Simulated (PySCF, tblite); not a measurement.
# C₅H₁₄BNSi: geometry, infrared bands and NMR shifts

What infrared bands and NMR shifts should C₅H₁₄BNSi (`C#[N+][B@@H-](C)[C@H](C)[SiH2]C`) show?

Computed with tblite 0.8.0 and PySCF 2.14.0, with density-fitted response routines of our own, on a single molecule in the gas phase. Atoms count from 0, in the outputs and in this text.

### 1 Starting geometry

22 atoms, charge 0, multiplicity 1; geometry from: force field or distance geometry start.

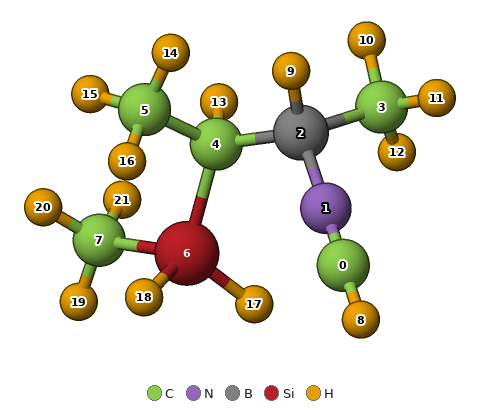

As it starts; carbon green, nitrogen purple, boron grey, silicon red, hydrogen amber, atoms numbered; sticks join atoms by distance.

### 2 Geometry optimisation with GFN2-xTB

Job settings and geometry (Å):

```
{"job": {"kind": "relax", "xc": "GFN2-xTB", "basis": "xTB"}, "charge": 0, "multiplicity": 1}
C     -1.942100     2.448100    -0.107100
N     -1.703100     1.347700     0.105700
B     -1.372600    -0.080800     0.427400
C     -2.340200    -1.022600    -0.446000
C      0.134000    -0.428100     0.314600
C      0.761700    -0.227600     1.678800
Si     1.134700     0.527300    -0.902500
C      2.748000    -0.439000    -1.098000
H     -2.178300     3.477500    -0.330000
H     -1.695100    -0.318300     1.574200
H     -2.258700    -2.053400     0.027300
H     -3.388000    -0.689400    -0.229100
H     -2.144200    -1.014200    -1.499400
H      0.219700    -1.518000     0.088500
H      0.008400    -0.572700     2.403000
H      1.693500    -0.833300     1.709300
H      0.984400     0.861300     1.772200
H      0.546600     0.703000    -2.211900
H      1.558500     1.819900    -0.287400
H      3.409500     0.014700    -1.847900
H      3.282000    -0.494900    -0.119600
H      2.531000    -1.488000    -1.423700
```

On the command line:

```sh
> OMP_NUM_THREADS=1 python probes_run.py task.json out
```

The driver reads the jobs from task.json and runs them one after another.

The log of the run:

```text
step      E/eV     max force
  0    -642.95817    2.184
  1    -643.17071    3.546
  2    -643.20951    4.153
  3    -643.36861    0.761
  4    -643.42685    0.734
  5    -643.53071    0.975
  6    -643.57087    0.534
  7    -643.60776    0.472
  8    -643.63006    0.496
  9    -643.64850    0.388
 10    -643.65894    0.222
 11    -643.66678    0.232
 12    -643.67403    0.251
 13    -643.68137    0.213
 14    -643.68809    0.162
 15    -643.69343    0.162
 16    -643.69780    0.166
 17    -643.70208    0.160
 18    -643.70624    0.143
 19    -643.71001    0.115
 20    -643.71363    0.139
 21    -643.71775    0.169
 22    -643.72308    0.192
 23    -643.72919    0.193
 24    -643.73442    0.139
 25    -643.73816    0.141
 26    -643.74160    0.151
 27    -643.74589    0.152
 28    -643.75095    0.146
 29    -643.75549    0.137
 30    -643.75878    0.143
 31    -643.76127    0.117
 32    -643.76349    0.115
 33    -643.76565    0.106
 34    -643.76744    0.086
 35    -643.76880    0.093
 36    -643.77007    0.083
 37    -643.77147    0.097
 38    -643.77286    0.080
 39    -643.77389    0.064
 40    -643.77449    0.047
 41    -643.77494    0.058
 42    -643.77542    0.048
 43    -643.77588    0.047
 44    -643.77627    0.049
 45    -643.77662    0.045
 46    -643.77704    0.061
 47    -643.77766    0.057
 48    -643.77840    0.069
 49    -643.77904    0.058
 50    -643.77949    0.053
 51    -643.77990    0.048
 52    -643.78045    0.059
 53    -643.78113    0.085
 54    -643.78180    0.075
 55    -643.78234    0.044
 56    -643.78281    0.046
 57    -643.78330    0.057
 58    -643.78386    0.068
 59    -643.78441    0.054
 60    -643.78486    0.042
 61    -643.78526    0.042
 62    -643.78569    0.061
 63    -643.78615    0.067
 64    -643.78661    0.054
 65    -643.78704    0.040
 66    -643.78745    0.042
 67    -643.78785    0.044
 68    -643.78821    0.040
 69    -643.78853    0.046
 70    -643.78886    0.039
 71    -643.78928    0.051
 72    -643.78982    0.059
 73    -643.79041    0.064
 74    -643.79092    0.051
 75    -643.79132    0.050
 76    -643.79167    0.043
 77    -643.79208    0.045
 78    -643.79261    0.057
 79    -643.79326    0.060
 80    -643.79388    0.061
 81    -643.79440    0.052
 82    -643.79488    0.048
 83    -643.79548    0.069
 84    -643.79632    0.096
 85    -643.79727    0.097
 86    -643.79790    0.128
 87    -643.79838    0.065
 88    -643.79877    0.049
 89    -643.79922    0.052
 90    -643.79955    0.052
 91    -643.79986    0.026
 92    -643.80000    0.021
 93    -643.80012    0.024
 94    -643.80029    0.037
 95    -643.80046    0.035
 96    -643.80058    0.023
 97    -643.80066    0.028
 98    -643.80078    0.029
 99    -643.80098    0.044
100    -643.80128    0.053
101    -643.80160    0.039
102    -643.80183    0.035
103    -643.80198    0.030
104    -643.80212    0.034
105    -643.80228    0.039
106    -643.80243    0.073
107    -643.80258    0.043
108    -643.80281    0.041
109    -643.80301    0.054
110    -643.80328    0.036
111    -643.80347    0.043
112    -643.80361    0.030
113    -643.80378    0.036
114    -643.80410    0.061
115    -643.80458    0.072
116    -643.80509    0.056
117    -643.80547    0.035
118    -643.80574    0.030
119    -643.80601    0.042
120    -643.80632    0.040
121    -643.80654    0.044
122    -643.80674    0.035
123    -643.80689    0.025
124    -643.80712    0.033
125    -643.80727    0.025
126    -643.80745    0.027
127    -643.80754    0.027
128    -643.80764    0.032
129    -643.80777    0.028
130    -643.80791    0.027
131    -643.80804    0.028
132    -643.80818    0.039
133    -643.80835    0.050
134    -643.80849    0.044
135    -643.80861    0.021
136    -643.80871    0.023
137    -643.80882    0.027
138    -643.80894    0.036
139    -643.80909    0.030
140    -643.80923    0.024
141    -643.80934    0.032
142    -643.80948    0.031
143    -643.80969    0.042
144    -643.80994    0.033
145    -643.81014    0.039
146    -643.81036    0.035
147    -643.81056    0.042
148    -643.81079    0.044
149    -643.81104    0.041
150    -643.81129    0.039
151    -643.81145    0.030
152    -643.81158    0.041
153    -643.81172    0.040
154    -643.81186    0.031
155    -643.81196    0.020
156    -643.81204    0.020
157    -643.81212    0.027
158    -643.81226    0.041
159    -643.81245    0.044
160    -643.81266    0.034
161    -643.81287    0.031
162    -643.81306    0.033
163    -643.81331    0.035
164    -643.81356    0.045
165    -643.81382    0.030
166    -643.81399    0.048
167    -643.81421    0.034
168    -643.81442    0.037
169    -643.81457    0.033
170    -643.81473    0.075
171    -643.81487    0.038
172    -643.81511    0.024
173    -643.81523    0.026
174    -643.81542    0.029
175    -643.81563    0.033
176    -643.81593    0.041
177    -643.81623    0.052
178    -643.81648    0.047
179    -643.81668    0.034
180    -643.81690    0.033
181    -643.81713    0.028
182    -643.81734    0.037
183    -643.81753    0.032
184    -643.81769    0.025
185    -643.81784    0.022
186    -643.81799    0.023
187    -643.81813    0.026
188    -643.81829    0.024
189    -643.81845    0.030
190    -643.81862    0.035
191    -643.81881    0.035
192    -643.81908    0.041
193    -643.81944    0.049
194    -643.81987    0.051
195    -643.82030    0.042
196    -643.82066    0.044
197    -643.82100    0.046
198    -643.82139    0.047
199    -643.82200    0.059
200    -643.82238    0.055
201    -643.82277    0.070
202    -643.82315    0.038
203    -643.82349    0.035
204    -643.82378    0.028
205    -643.82393    0.029
206    -643.82410    0.026
207    -643.82422    0.028
208    -643.82436    0.029
209    -643.82448    0.033
210    -643.82458    0.033
211    -643.82467    0.032
212    -643.82479    0.026
213    -643.82491    0.028
214    -643.82498    0.018
215    -643.82503    0.018
216    -643.82507    0.014
217    -643.82511    0.011
218    -643.82514    0.010
```

Hardware: 1 thread of Arm Neoverse V2, shared host.

Step by step: (not every step is listed)

| step | energy from step 0 (eV) | largest force (eV/Å) |
| --- | --- | --- |
| 0 | 0.0000 | 2.1840 |
| 1 | -0.2125 | 3.5456 |
| 2 | -0.2513 | 4.1534 |
| 3 | -0.4104 | 0.7608 |
| 4 | -0.4687 | 0.7338 |
| 5 | -0.5725 | 0.9747 |
| 6 | -0.6127 | 0.5337 |
| 7 | -0.6496 | 0.4721 |
| 8 | -0.6719 | 0.4956 |
| 28 | -0.7928 | 0.1462 |
| 48 | -0.8202 | 0.0688 |
| 68 | -0.8300 | 0.0403 |
| 88 | -0.8406 | 0.0491 |
| 108 | -0.8446 | 0.0411 |
| 128 | -0.8495 | 0.0318 |
| 148 | -0.8526 | 0.0442 |
| 168 | -0.8563 | 0.0368 |
| 188 | -0.8601 | 0.0244 |
| 208 | -0.8662 | 0.0289 |
| 213 | -0.8667 | 0.0279 |
| 214 | -0.8668 | 0.0177 |
| 215 | -0.8669 | 0.0177 |
| 216 | -0.8669 | 0.0142 |
| 217 | -0.8669 | 0.0107 |
| 218 | -0.8670 | 0.0101 |

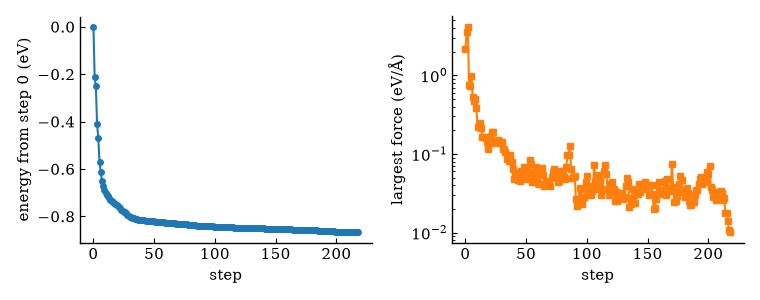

Energy and largest force along the relaxation.

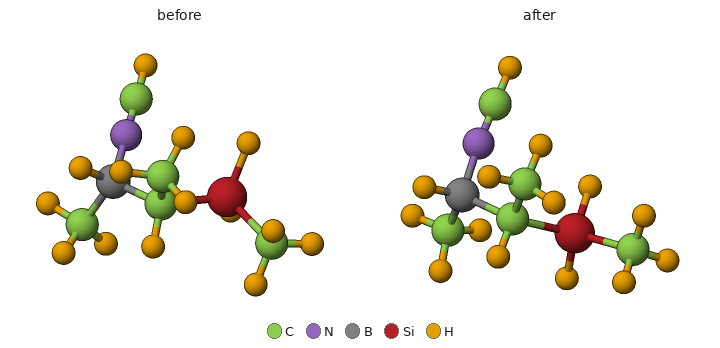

Before and after, at one scale.

Close pairs (by a distance rule), those that changed most:

| bond | before (Å) | after (Å) | change (Å) |
| --- | --- | --- | --- |
| B2–C4 | 1.550 | 1.659 | +0.109 |
| C4–Si6 | 1.843 | 1.903 | +0.060 |
| N1–B2 | 1.501 | 1.448 | -0.053 |
| C3–H10 | 1.137 | 1.086 | -0.051 |
| C7–H21 | 1.120 | 1.086 | -0.033 |
| C3–H11 | 1.121 | 1.088 | -0.033 |
| C7–H20 | 1.116 | 1.086 | -0.030 |
| C0–H8 | 1.079 | 1.052 | -0.027 |

The final coordinates are the input of the step that follows.

### 3 Vibrational analysis with GFN2-xTB

Job settings and geometry (Å):

```
{"job": {"kind": "ir", "xc": "GFN2-xTB", "basis": "xTB"}, "charge": 0, "multiplicity": 1}
C     -1.595997     2.389298     0.527127
N     -1.613744     1.241218     0.571166
B     -1.542052    -0.204980     0.552505
C     -2.401157    -0.690319    -0.751475
C      0.069313    -0.589545     0.463565
C      0.829985    -0.093519     1.697125
Si     0.932538    -0.062340    -1.148307
C      2.815817    -0.295615    -1.020649
H     -1.586475     3.441014     0.494779
H     -2.024210    -0.570734     1.580860
H     -2.270073    -1.757789    -0.901464
H     -3.466121    -0.504792    -0.627911
H     -2.078645    -0.189468    -1.660703
H      0.090711    -1.684103     0.498894
H      0.335799    -0.422988     2.610630
H      1.850137    -0.475247     1.714519
H      0.879311     0.995187     1.717836
H      0.456004    -0.847778    -2.295339
H      0.686673     1.370320    -1.427557
H      3.296135    -0.063966    -1.966379
H      3.249738     0.354272    -0.266529
H      3.075900    -1.318741    -0.764329
```

The log of the run:

```text
mode    cm-1     km/mol
  1      43.5      0.94
  2      54.4      3.24
  3      93.2      8.86
  4     121.8      1.42
  5     140.0      2.31
  6     155.8      3.37
  7     166.7      0.57
  8     191.1      0.87
  9     231.4      0.59
 10     256.0      4.48
 11     291.5      2.03
 12     334.7      0.59
 13     431.3      5.29
 14     450.7     16.23
 15     500.2     41.38
 16     588.2     16.45
 17     597.0     22.09
 18     610.8     29.39
 19     638.8     28.02
 20     700.0    122.14
 21     740.0     50.56
 22     764.5     36.70
 23     784.5    230.44
 24     814.9      8.95
 25     827.7     81.92
 26     842.0    251.63
 27     883.2     20.07
 28     925.6     11.18
 29     941.3     11.71
 30     980.4     20.89
 31    1018.0     22.76
 32    1052.1     17.90
 33    1067.5      2.99
 34    1092.2     10.43
 35    1176.5      5.96
 36    1281.4      6.87
 37    1374.1      6.47
 38    1377.0      4.44
 39    1417.9      0.07
 40    1497.8      0.06
 41    1501.1      0.29
 42    1517.4      1.85
 43    1518.9      0.11
 44    1520.7      0.40
 45    1521.6      1.71
 46    2108.2    280.15
 47    2203.3    282.25
 48    2221.1    381.04
 49    2417.8    159.05
 50    2919.1     48.53
 51    2993.6     55.32
 52    2996.8     52.93
 53    3013.3     39.86
 54    3020.1     78.62
 55    3031.8     46.97
 56    3034.6     40.10
 57    3037.6     44.02
 58    3042.6     21.63
 59    3048.8     41.10
 60    3347.8    159.38
```

Hardware: 1 thread of Arm Neoverse V2, shared host.

Which atoms move in the most intense modes:

| cm⁻¹ | km/mol | atoms |
| --- | --- | --- |
| 700 | 122.1 | H18 43 %, H17 29 %, H19 11 % |
| 784 | 230.4 | H18 44 %, H17 42 % |
| 842 | 251.6 | H19 31 %, Si6 13 %, C7 12 %, H21 12 % |
| 2108 | 280.1 | H18 96 % |
| 2203 | 282.2 | H17 95 % |
| 2221 | 381.0 | N1 50 %, C0 39 % |
| 2418 | 159.1 | H9 93 % |
| 3348 | 159.4 | H8 86 %, C0 13 % |

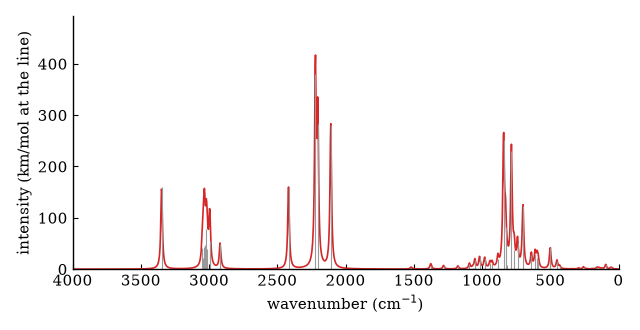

The infrared spectrum from these modes, unscaled. Lines are broadened to a width of 14 cm⁻¹ (Lorentzian).

### 4 Nuclear shieldings: PBE0/pcSseg-1

Settings changed since step 3:

```diff
@@ -1,2 +1,2 @@
-{"job": {"kind": "ir", "xc": "GFN2-xTB", "basis": "xTB"}, "charge": 0, "multiplicity": 1}
+{"job": {"kind": "nmr", "xc": "PBE0", "basis": "pcSseg-1"}, "charge": 0, "multiplicity": 1}
 C     -1.595997     2.389298     0.527127
```

With the program's defaults for keys left out, this is: GIAO PBE0/pcSseg-1 NMR shielding, non-relativistic, gas phase.

The log of the run:

```text
coarse grid: 17888 points
cycle   1  E = -567.3182681486  dE =  6.892e-01  |g| = 7.053e-01  |ddm| = 3.970e+00
cycle   2  E = -566.8770226995  dE =  4.412e-01  |g| = 1.456e+00  |ddm| = 1.953e+00
cycle   3  E = -567.4559889210  dE = -5.790e-01  |g| = 2.047e-01  |ddm| = 1.389e+00
cycle   4  E = -567.4647084506  dE = -8.720e-03  |g| = 9.420e-02  |ddm| = 2.010e-01
cycle   5  E = -567.4662697039  dE = -1.561e-03  |g| = 4.045e-02  |ddm| = 7.647e-02
cycle   6  E = -567.4666494825  dE = -3.798e-04  |g| = 6.307e-03  |ddm| = 3.265e-02
cycle   7  E = -567.4666581027  dE = -8.620e-06  |g| = 1.768e-03  |ddm| = 6.534e-03
final grid: 165376 points
cycle   8  E = -567.5110136044  dE = -5.286e-05  |g| = 9.207e-03  |ddm| = 3.483e-02
cycle   9  E = -567.5110001452  dE =  1.346e-05  |g| = 1.177e-02  |ddm| = 1.745e-02
cycle  10  E = -567.5110330189  dE = -3.287e-05  |g| = 3.290e-03  |ddm| = 1.043e-02
cycle  11  E = -567.5110354076  dE = -2.389e-06  |g| = 4.366e-04  |ddm| = 2.031e-03
cycle  12  E = -567.5110354460  dE = -3.833e-08  |g| = 1.401e-04  |ddm| = 4.410e-04
cycle  13  E = -567.5110354507  dE = -4.729e-09  |g| = 4.370e-05  |ddm| = 1.696e-04
cycle  14  E = -567.5110354512  dE = -4.788e-10  |g| = 1.116e-05  |ddm| = 5.461e-05
converged SCF energy = -567.5110354512

GIAO shielding tensors (ppm)
atom      isotropic    diamagn.    paramagn.     s11        s22        s33       span
  0 C       76.856     265.180    -188.324      3.960      6.410    220.197    216.237
  1 N       20.191     327.809    -307.618   -153.957   -143.887    358.416    512.373
  2 B      130.185     188.996     -58.811    120.196    133.047    137.311     17.114
  3 C      177.168     249.095     -71.927    165.866    178.614    187.023     21.157
  4 C      172.237     253.602     -81.365    164.052    171.445    181.216     17.164
  5 C      170.208     248.908     -78.701    155.801    167.721    187.101     31.300
  6 Si     397.373     882.767    -485.394    349.907    405.637    436.575     86.668
  7 C      195.178     253.439     -58.260    189.982    196.062    199.491      9.509
  8 H       27.577      30.681      -3.104     22.970     23.732     36.029     13.059
  9 H       29.495      29.873      -0.378     27.699     28.016     32.770      5.071
 10 H       31.638      30.936       0.702     27.052     29.675     38.186     11.135
 11 H       31.393      28.657       2.736     27.176     28.323     38.680     11.504
 12 H       31.930      32.080      -0.149     27.722     31.963     36.105      8.383
 13 H       31.266      34.373      -3.107     27.352     29.445     37.002      9.649
 14 H       30.401      30.856      -0.455     25.570     27.860     37.772     12.202
 15 H       30.414      32.274      -1.860     24.435     29.892     36.914     12.479
 16 H       31.036      33.415      -2.380     27.596     29.531     35.979      8.383
 17 H       27.470      31.928      -4.458     22.668     27.385     32.358      9.691
 18 H       27.812      33.063      -5.251     23.719     28.247     31.470      7.751
 19 H       31.647      29.266       2.381     26.730     28.287     39.925     13.195
 20 H       31.599      32.052      -0.453     26.501     30.467     37.827     11.326
 21 H       31.751      31.250       0.501     27.021     29.383     38.848     11.826
```

Run time: 42 s. Hardware: 1 thread of Arm Neoverse V2, shared host; peak memory 1 GiB.

Shifts follow as δ = σ(reference) − σ, with reference shieldings (ppm) from runs at the same level and on the same kind of geometry: 1H TMS 31.72, 13C TMS 186.9, 29Si TMS 349.2, 15N NH3 267.7, 11B BF3·OEt2 100.1. The references are single molecules in the gas phase, so shifts against H2O, NH3, PH3, H3PO4 or CFCl3 are not on the usual liquid scales and can be off by tens of ppm. Atoms listed in one row are averaged.

| atoms | environment | σ (ppm) | δ (ppm) | δ scaled to CDCl3 |
| --- | --- | --- | --- | --- |
| C0 | nitrilium-type carbon | 76.9 | 110.1 | 105.5 |
| C5 | methyl carbon | 170.2 | 16.7 | 14.4 |
| C4 | sp3 CH bonded to B and Si | 172.2 | 14.7 | 12.4 |
| C3 | methyl carbon bonded to B | 177.2 | 9.8 | 7.6 |
| C7 | methyl carbon bonded to Si | 195.2 | -8.3 | -10.0 |
| H17 | hydrogen on a silicon bonded to 2 C | 27.47 | 4.25 | – |
| H8 | hydrogen on a nitrilium-type carbon | 27.58 | 4.14 | 4.01 |
| H18 | hydrogen on a silicon bonded to 2 C | 27.81 | 3.90 | – |
| H9 | hydrogen on a boron bonded to 2 C, N | 29.49 | 2.22 | – |
| H14, H15, H16 | hydrogen on a methyl carbon | 30.62 | 1.10 | 1.14 |
| H13 | hydrogen on an sp3 CH bonded to B and Si | 31.27 | 0.45 | 0.53 |
| H10, H11, H12 | hydrogen on a methyl carbon bonded to B | 31.65 | 0.06 | 0.16 |
| H19, H20, H21 | hydrogen on a methyl carbon bonded to Si | 31.67 | 0.05 | 0.15 |
| N1 | donor nitrogen of a Lewis adduct | 20.2 | 247.5 | – |
| B2 | boron bonded to 2 C, N, H | 130.2 | -30.1 | – |
| Si6 | silicon bonded to 2 C, 2 H | 397.4 | -48.2 | – |

The scaled column applies a straight-line fit of computed shieldings to shifts measured in CDCl3 (root-mean-square error 0.16 ppm for H, 1.9 ppm for C).

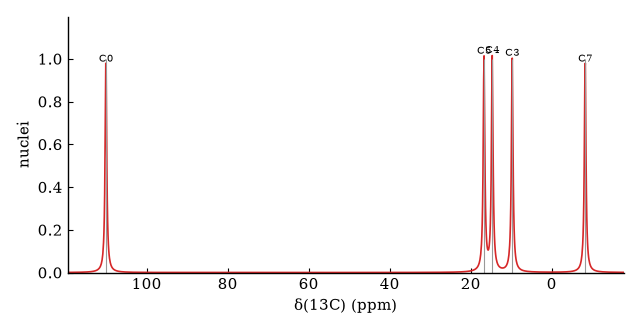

13C lines at the computed shifts, without couplings. Lines are broadened to a width of 0.47 ppm (Lorentzian).

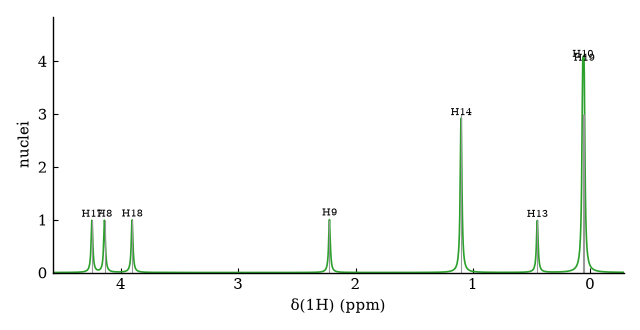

1H lines at the computed shifts, without couplings. Lines are broadened to a width of 0.02 ppm (Lorentzian).

Charges from the same density, by scheme (e):

| atoms | Mulliken | IAO | Hirshfeld | ESP fit |
| --- | --- | --- | --- | --- |
| C0 | 0.18 | 0.03 | 0.15 | -0.05 |
| N1 | -0.16 | 0.09 | 0.04 | 0.02 |
| B2 | 0.25 | -0.09 | 0.01 | 0.22 |
| C3 | -0.47 | -0.53 | -0.20 | -0.50 |
| C4 | -0.71 | -0.46 | -0.17 | 0.05 |
| C5 | -0.24 | -0.40 | -0.13 | -0.43 |
| Si6 | 0.62 | 0.74 | 0.32 | 0.58 |
| C7 | -0.63 | -0.71 | -0.22 | -0.64 |

ESP fit charges:

C0 -0.05; N1 0.02; B2 0.22; C3 -0.50; C4 0.05; C5 -0.43; Si6 0.58; C7 -0.64; H8 0.29; H9 -0.16; H10 0.09; H11 0.11; H12 0.07; H13 0.00; H14 0.09; H15 0.11; H16 0.07; H17 -0.17; H18 -0.19; H19 0.15; H20 0.14; H21 0.14

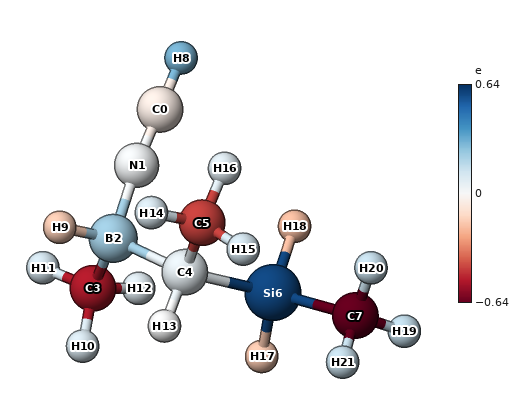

ESP fit charges, as colours on the atoms.

Mayer bond orders: C0–N1 2.62, N1–B2 0.68, B2–C3 0.96, B2–C4 0.84, C4–C5 1.04, C4–Si6 0.92, Si6–C7 0.95.

### 5 What came out

| quantity | value |
| --- | --- |
| strongest single infrared mode (GFN2-xTB) | 2221 cm⁻¹, 381 km/mol |
| zero-point energy (GFN2-xTB) | 110.8 kcal/mol |
| 13C shifts against TMS (PBE0/pcSseg-1) | 110.1, 16.7, 14.7, 9.8, -8.3 ppm |
| 1H shifts against TMS (PBE0/pcSseg-1, means over atoms taken as alike) | 4.25, 4.14, 3.90, 2.22, 1.10, 0.45, 0.06, 0.05 ppm |
| 15N shifts against NH3 (PBE0/pcSseg-1) | 247.5 ppm |
| 11B shifts against BF3·OEt2 (PBE0/pcSseg-1) | -30.1 ppm |
| 29Si shifts against TMS (PBE0/pcSseg-1) | -48.2 ppm |

**Reading.** The optimisation took 218 steps and gained 0.867 eV; among the close pairs (by a distance rule), B2–C4 changed most, from 1.550 to 1.659 Å. All 60 modes are real, so the xTB geometry is a minimum. The strongest single mode, at 2221 cm⁻¹, moves mainly N1 and C0. Unscaled tight-binding wavenumbers are off by several per cent, some by more. Its intensities can rank the bands wrongly. At PBE0/pcSseg-1: The widest tensor belongs to N1: span 512 ppm, with a paramagnetic part of -308 ppm.
